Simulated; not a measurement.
# Where O sits on W(110)

O atoms on one face of a W(110) slab of four planes, one for every four atoms of the outermost plane. The atoms were relaxed with PBE. Deeper planes are drawn paler.

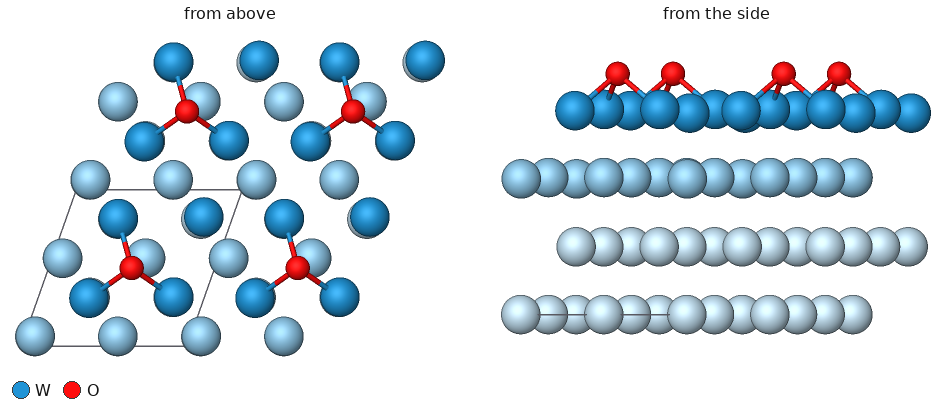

Each O sits in a hollow between three atoms, 1.21 Å above the outermost plane of W, with O–W distances of 2.06–2.11 Å. Whether another site would be lower in energy isn't told by this run.

Measured cost: 5.4 min on 4 threads of Arm Neoverse V1, shared host (relaxation of atoms and DOS, PBE, W16O, 17 atoms, k-mesh 6×6×1, cutoff 420 eV).
